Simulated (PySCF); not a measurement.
```xyz
2

Ca    0.0000    0.0000   -1.7253
Br    0.0000    0.0000    0.8737
```

Computed with PBE0/pcseg-1, non-relativistic, at a bond length of 2.599 Å in PySCF.

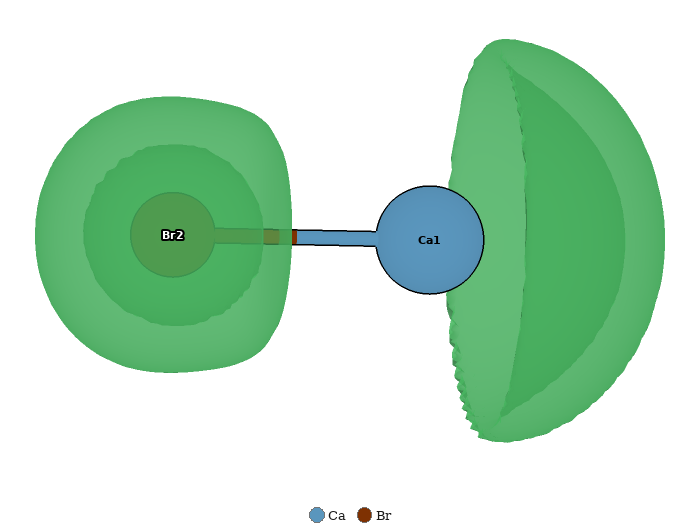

CaBr (doublet). Isosurface of the electron localisation function at 0.75 (green), seen from one side. Core shells and regions of very low density are left out.

Where are the electrons localised?

The ELF exceeds this value in one region wrapped around Br (its valence shell) and one region wrapped around Ca (its valence shell).

Values along some short contacts:
Ca–Br (2.60 Å): the ELF peaks at about 0.80 in the valence shell of Br, 1.0 Å from its nucleus, and is about 0.35 at the midpoint; a closed-shell, largely ionic contact.
